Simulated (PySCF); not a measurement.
## Geometry relaxation of C₅H₈Si

- system: C₅H₈Si
- method: PBE0-D3(BJ)/def2-SVP geometry optimisation, gas phase (PySCF 2.14.0)

It belongs to a series of runs on one base structure; here: constitutional isomer.

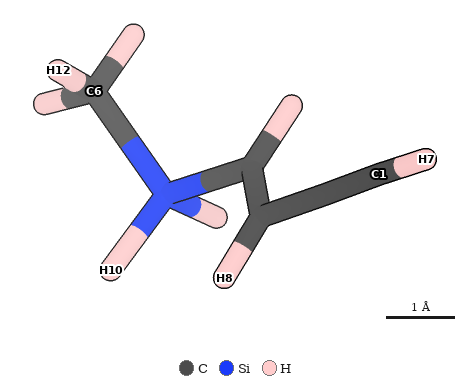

The structure as given in the input (stick view, seen at a tilt; atoms are numbered from 1 in the order of the input). Bond lengths as drawn: C–C 1.23 to 1.42 Å, C–H 1.03 to 1.10 Å, C–Si 1.90 to 1.91 Å and H–Si 1.45 to 1.48 Å.

## Input
```
{"job": {"xc": "PBE0", "basis": "def2-SVP", "d3": "d3bj", "grid": 1, "shake": 0.01, "kind": "geom"}, "charge": 0, "multiplicity": 1}
C      3.851360    -0.410930    -0.601290
C      2.657920    -0.139220    -0.745860
C      1.273530     0.154120    -0.905460
C      0.482120     0.300400     0.124400
Si    -1.383530     0.683050    -0.059020
C     -2.377740    -0.581910     0.944590
H      4.860170    -0.603710    -0.485760
H      0.967010     0.266100    -1.924470
H      0.852330     0.188170     1.146910
H     -1.761210     0.631220    -1.456610
H     -1.645940     2.035110     0.487920
H     -2.185230    -1.597110     0.600530
H     -2.140840    -0.544720     1.991550
H     -3.457100    -0.395660     0.874810
```

The first line tells a small driver script what to run in PySCF; the rest is the geometry in Å.

Machine: 1 CPU thread, shared host.

Launch command:
```bash
OMP_NUM_THREADS=1 python <driver script> task.json out
```

## Output
```
step   0  E = -484.15656842  max force = 0.070123
step   1  E = -484.16401643  max force = 0.008137
step   2  E = -484.16439735  max force = 0.003437
step   3  E = -484.16450103  max force = 0.003316
step   4  E = -484.16457859  max force = 0.001443
step   5  E = -484.16460762  max force = 0.001220
step   6  E = -484.16462821  max force = 0.000459
step   7  E = -484.16464320  max force = 0.000351
optimisation converged
```

## Trajectory as extended XYZ (Å, eV, eV/Å), 8 frames, from step=0 to step=7
```
14
Properties=species:S:1:pos:R:3:forces:R:3 step=0 energy=-13174.57128
C     3.8514   -0.4109   -0.6013   -3.6059   0.8510  -0.4766
C     2.6579   -0.1392   -0.7459    2.1068  -0.5584   0.1504
C     1.2735    0.1541   -0.9055    2.3740  -0.3932  -0.6697
C     0.4821    0.3004    0.1244   -2.9454   0.5471   1.4845
Si   -1.3835    0.6831   -0.0590    0.6893  -0.6065   1.2465
C    -2.3777   -0.5819    0.9446   -0.1950   0.4011  -0.7941
H     4.8602   -0.6037   -0.4858    1.8070  -0.3901   0.2203
H     0.9670    0.2661   -1.9245   -0.5783   0.1051  -0.8961
H     0.8523    0.1882    1.1469    0.2683  -0.0449   0.0090
H    -1.7612    0.6312   -1.4566   -0.1642   0.0100  -0.9035
H    -1.6459    2.0351    0.4879   -0.0781   0.2883   0.0422
H    -2.1852   -1.5971    0.6005    0.0724  -0.3620  -0.1970
H    -2.1408   -0.5447    1.9915    0.3784   0.1076   0.9384
H    -3.4571   -0.3957    0.8748   -0.1293   0.0450  -0.1543
14
Properties=species:S:1:pos:R:3:forces:R:3 step=1 energy=-13174.77395
C     3.9015   -0.3282   -0.7344    0.0993  -0.1191   0.1559
C     2.6976   -0.1654   -0.7387    0.0533   0.1422  -0.0706
C     1.3035    0.1027   -0.8396    0.1278   0.0159   0.0469
C     0.4619    0.2662    0.2004   -0.4184  -0.0102  -0.1476
Si   -1.3715    0.6506   -0.0133    0.1847  -0.1531   0.2560
C    -2.4379   -0.5706    0.9453    0.0346   0.0280   0.0538
H     4.9643   -0.4915   -0.6715   -0.1089   0.0168  -0.0570
H     0.9421    0.2087   -1.8705   -0.1147  -0.0310  -0.0031
H     0.8564    0.1606    1.2175    0.1165   0.0004   0.0119
H    -1.7012    0.5994   -1.4655    0.0189   0.0343  -0.1193
H    -1.6345    2.0276    0.5061   -0.0352   0.0668  -0.0235
H    -2.2566   -1.6025    0.6119    0.0081  -0.0320  -0.0335
H    -2.2248   -0.5215    2.0244    0.0646   0.0115   0.0017
H    -3.5083   -0.3513    0.8197   -0.0307   0.0295  -0.0717
14
Properties=species:S:1:pos:R:3:forces:R:3 step=2 energy=-13174.78431
C     3.8818   -0.3477   -0.6907   -0.0311  -0.0776   0.1169
C     2.6837   -0.1525   -0.7374    0.0437   0.1301  -0.1767
C     1.2939    0.1278   -0.8739    0.0609  -0.1131   0.0518
C     0.4485    0.2870    0.1632   -0.1171   0.0018   0.0453
Si   -1.3780    0.6589   -0.0081    0.0291  -0.0169   0.0084
C    -2.4118   -0.5813    0.9525   -0.0222  -0.0146   0.0339
H     4.9355   -0.5390   -0.6040    0.0002   0.0078  -0.0327
H     0.9281    0.2044   -1.9069   -0.0149   0.0226   0.0207
H     0.8674    0.1845    1.1725    0.0415   0.0229   0.0069
H    -1.7218    0.6230   -1.4635    0.0001   0.0249  -0.0191
H    -1.6491    2.0347    0.5203   -0.0153   0.0015  -0.0189
H    -2.2245   -1.6077    0.6016   -0.0012   0.0073  -0.0096
H    -2.1750   -0.5393    2.0274    0.0173   0.0007  -0.0117
H    -3.4861   -0.3680    0.8391    0.0090   0.0025  -0.0155
14
Properties=species:S:1:pos:R:3:forces:R:3 step=3 energy=-13174.78714
C     3.8806   -0.3579   -0.7125   -0.0705  -0.0443   0.0683
C     2.6856   -0.1431   -0.7431   -0.0387   0.0856  -0.0152
C     1.2915    0.1329   -0.8402   -0.0230  -0.0833  -0.0871
C     0.4475    0.2992    0.1979    0.1705  -0.0082   0.0965
Si   -1.3722    0.6579   -0.0038   -0.0660   0.0476  -0.0483
C    -2.4110   -0.5847    0.9444   -0.0437  -0.0205  -0.0013
H     4.9322   -0.5643   -0.6544    0.0487   0.0056  -0.0218
H     0.8999    0.1985   -1.8645    0.0280   0.0162  -0.0185
H     0.8721    0.2165    1.2081   -0.0085   0.0182  -0.0199
H    -1.6847    0.6150   -1.4695    0.0086   0.0061   0.0381
H    -1.6676    2.0382    0.5026   -0.0069  -0.0235  -0.0059
H    -2.2086   -1.6105    0.5989   -0.0038   0.0177   0.0036
H    -2.1887   -0.5346    2.0220   -0.0108  -0.0057  -0.0101
H    -3.4841   -0.3784    0.8062    0.0161  -0.0115   0.0217
14
Properties=species:S:1:pos:R:3:forces:R:3 step=4 energy=-13174.78924
C     3.8694   -0.3624   -0.6983   -0.0215  -0.0328   0.0417
C     2.6768   -0.1386   -0.7486    0.0115   0.0233  -0.0742
C     1.2836    0.1315   -0.8551    0.0013  -0.0151   0.0481
C     0.4545    0.3029    0.1950    0.0408   0.0167  -0.0035
Si   -1.3692    0.6593   -0.0011   -0.0439   0.0262  -0.0124
C    -2.4068   -0.5874    0.9456   -0.0170  -0.0025  -0.0232
H     4.9204   -0.5729   -0.6332    0.0253   0.0107  -0.0097
H     0.8892    0.1998   -1.8782    0.0207  -0.0099   0.0061
H     0.8920    0.2278    1.2001   -0.0151   0.0060  -0.0319
H    -1.6825    0.6207   -1.4663    0.0095  -0.0042   0.0280
H    -1.6693    2.0381    0.5046   -0.0026  -0.0123   0.0067
H    -2.2038   -1.6110    0.5952   -0.0012   0.0047   0.0034
H    -2.1816   -0.5410    2.0223   -0.0107  -0.0055   0.0004
H    -3.4800   -0.3821    0.8101    0.0030  -0.0052   0.0207
14
Properties=species:S:1:pos:R:3:forces:R:3 step=5 energy=-13174.79003
C     3.8715   -0.3687   -0.6873    0.0137  -0.0188   0.0179
C     2.6809   -0.1386   -0.7530    0.0137  -0.0062  -0.0246
C     1.2881    0.1293   -0.8654   -0.0628   0.0208   0.0248
C     0.4553    0.3113    0.1808    0.0083   0.0064  -0.0106
Si   -1.3755    0.6644    0.0016    0.0237  -0.0137  -0.0202
C    -2.4078   -0.5896    0.9480    0.0245   0.0079  -0.0218
H     4.9230   -0.5789   -0.6166   -0.0084   0.0124  -0.0058
H     0.8993    0.1886   -1.8910   -0.0015  -0.0081  -0.0020
H     0.8971    0.2432    1.1833   -0.0110   0.0087   0.0206
H    -1.6979    0.6318   -1.4598   -0.0027  -0.0052  -0.0048
H    -1.6773    2.0390    0.5151    0.0092  -0.0009   0.0145
H    -2.2066   -1.6102    0.5891    0.0003  -0.0069  -0.0001
H    -2.1754   -0.5515    2.0234   -0.0018  -0.0045   0.0083
H    -3.4822   -0.3853    0.8239   -0.0053   0.0083   0.0038
14
Properties=species:S:1:pos:R:3:forces:R:3 step=6 energy=-13174.79060
C     3.8679   -0.3735   -0.6895    0.0058  -0.0053   0.0042
C     2.6779   -0.1396   -0.7548    0.0134  -0.0084  -0.0042
C     1.2846    0.1298   -0.8609   -0.0236  -0.0081   0.0167
C     0.4572    0.3195    0.1878   -0.0062   0.0045  -0.0206
Si   -1.3732    0.6668    0.0026    0.0094  -0.0060  -0.0007
C    -2.4048   -0.5908    0.9441    0.0153   0.0025  -0.0111
H     4.9198   -0.5828   -0.6234   -0.0081   0.0070  -0.0022
H     0.8899    0.1770   -1.8848   -0.0030   0.0048  -0.0007
H     0.8992    0.2591    1.1907   -0.0008   0.0124   0.0107
H    -1.6909    0.6331   -1.4596   -0.0010  -0.0031  -0.0081
H    -1.6795    2.0400    0.5170    0.0034   0.0006   0.0115
H    -2.2010   -1.6104    0.5835   -0.0013  -0.0037  -0.0009
H    -2.1753   -0.5553    2.0203    0.0009  -0.0027   0.0046
H    -3.4794   -0.3881    0.8188   -0.0042   0.0055   0.0009
14
Properties=species:S:1:pos:R:3:forces:R:3 step=7 energy=-13174.79100
C     3.8636   -0.3802   -0.6883    0.0014   0.0112  -0.0134
C     2.6742   -0.1442   -0.7566   -0.0057  -0.0133   0.0180
C     1.2801    0.1249   -0.8587    0.0180  -0.0071  -0.0082
C     0.4578    0.3299    0.1905   -0.0038  -0.0023  -0.0030
Si   -1.3721    0.6714    0.0041   -0.0067   0.0060   0.0020
C    -2.3997   -0.5926    0.9401   -0.0005  -0.0063   0.0046
H     4.9164   -0.5850   -0.6253   -0.0017  -0.0022   0.0033
H     0.8806    0.1599   -1.8813   -0.0034   0.0015   0.0003
H     0.9016    0.2835    1.1936    0.0040   0.0098   0.0000
H    -1.6890    0.6388   -1.4585    0.0004   0.0021  -0.0036
H    -1.6815    2.0419    0.5243   -0.0020  -0.0014   0.0044
H    -2.1954   -1.6101    0.5735   -0.0030   0.0016  -0.0016
H    -2.1693   -0.5637    2.0165    0.0030  -0.0003  -0.0018
H    -3.4749   -0.3899    0.8182   -0.0001   0.0008  -0.0011
```

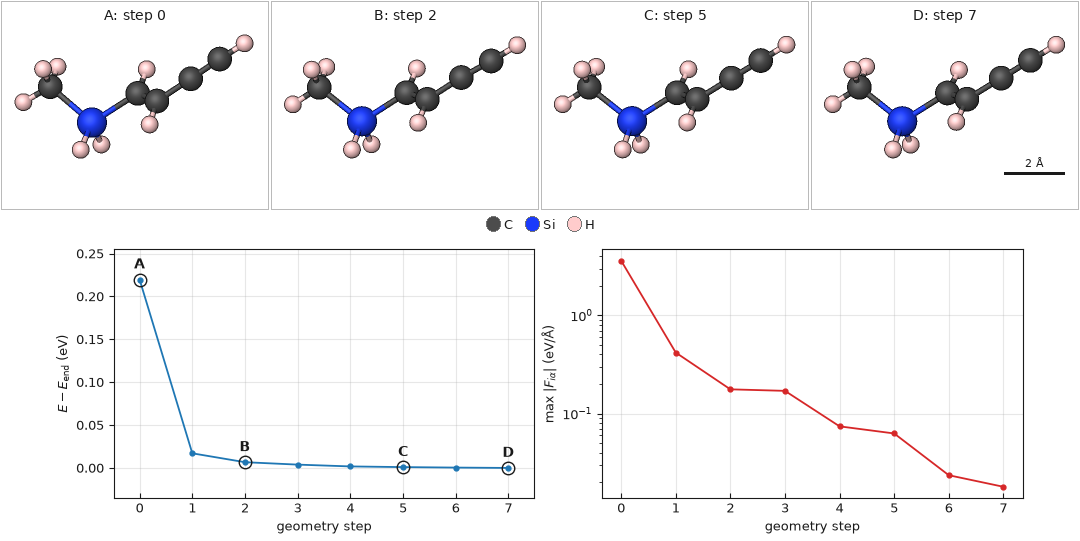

Frames of the relaxation (ball-and-stick view, seen at a tilt) above the curves, on which the letters mark them (steps are counted from 0).

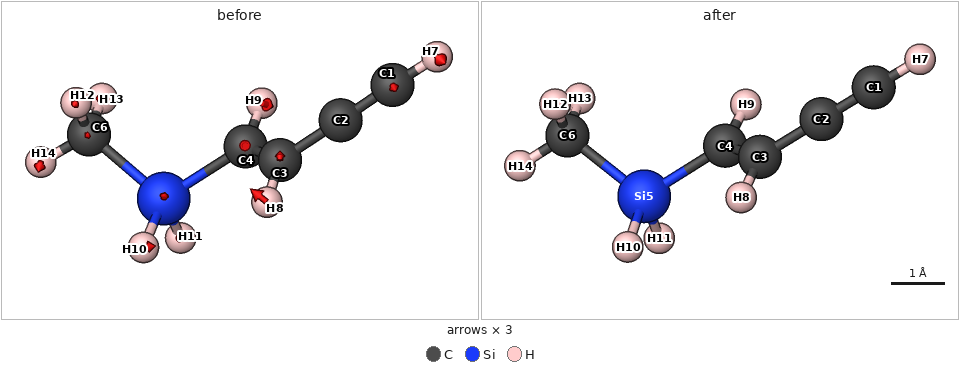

Before (left) and after (right) the relaxation, at one scale (ball-and-stick view, seen at a tilt). The red arrows give the displacements, magnified 3 times. After 7 geometry steps the energy has fallen by 0.220 eV. Largest force component: 3.6 eV/Å at the start, 0.018 eV/Å at the end. H8 moves most after the best rigid fit: 0.14 Å. Largest moves by element: H 0.14 Å, C 0.08 Å, Si 0.05 Å. Among the contacts that change: Si5–H10 1.449 → 1.497 Å, C4–Si5 1.913 → 1.871 Å, C3–C4 1.307 → 1.349 Å, C1–H7 1.034 → 1.074 Å. Among the angles that change: C4–C3–H8 124.4° → 119.8°, C3–C4–H9 121.4° → 117.2°, Si5–C4–H9 116.1° → 119.6°. (Atoms are counted from 1 in the order of the input.)

## Key numbers

```json
{"quantity": "outcome", "value": "converged"}
{"quantity": "total energy", "value": "−484.164643 hartree"}
{"quantity": "dipole moment", "value": "0.76 D"}
{"quantity": "point group", "value": "C1"}
{"quantity": "wall time", "value": "47 s"}
{"quantity": "peak memory", "value": "0.52 GiB"}
```

Hardware: one thread of Arm Neoverse V1. The machine was shared with other jobs.
